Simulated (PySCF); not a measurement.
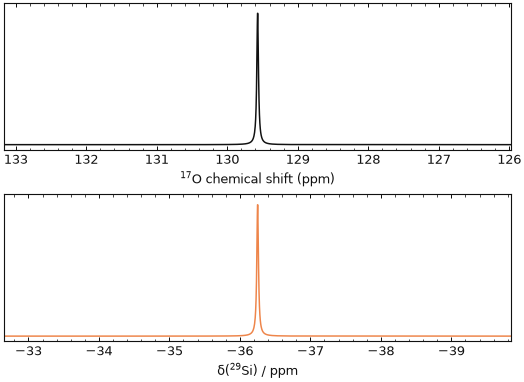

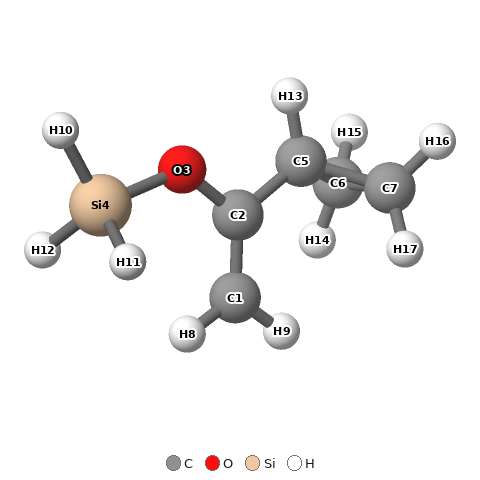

Spectrum and numbered structure of C₅H₁₀OSi, SMILES C=C(O[SiH3])C1CC1. GIAO shifts, PBE0/pcSseg-1 (IEF-PCM dichloromethane), PySCF, at a PBE0-D3(BJ)/def2-SVP geometry (no frequency check), against H₂O for ¹⁷O and TMS for ²⁹Si computed at the same level (¹⁷O: a single water molecule, while the usual scale starts at liquid water and gives values some tens of ppm lower). fully decoupled, line heights follow the number of nuclei, widths are arbitrary (no quadrupolar broadening); values of one conformer, averaged over methyl-type rotors and exact or near symmetry; other conformers aren't averaged in.

**Where does the ¹⁷O line lie?**

At 129.6 ppm (O3).

**Where does the ²⁹Si line lie?**

At −36.3 ppm (Si4).

Cost: the PBE0/pcSseg-1 NMR shielding run behind this (17 atoms in its input) took 20 s on one thread of Arm Neoverse V1, with a peak memory of 0.99 GiB. The host was shared, so the time is rough.
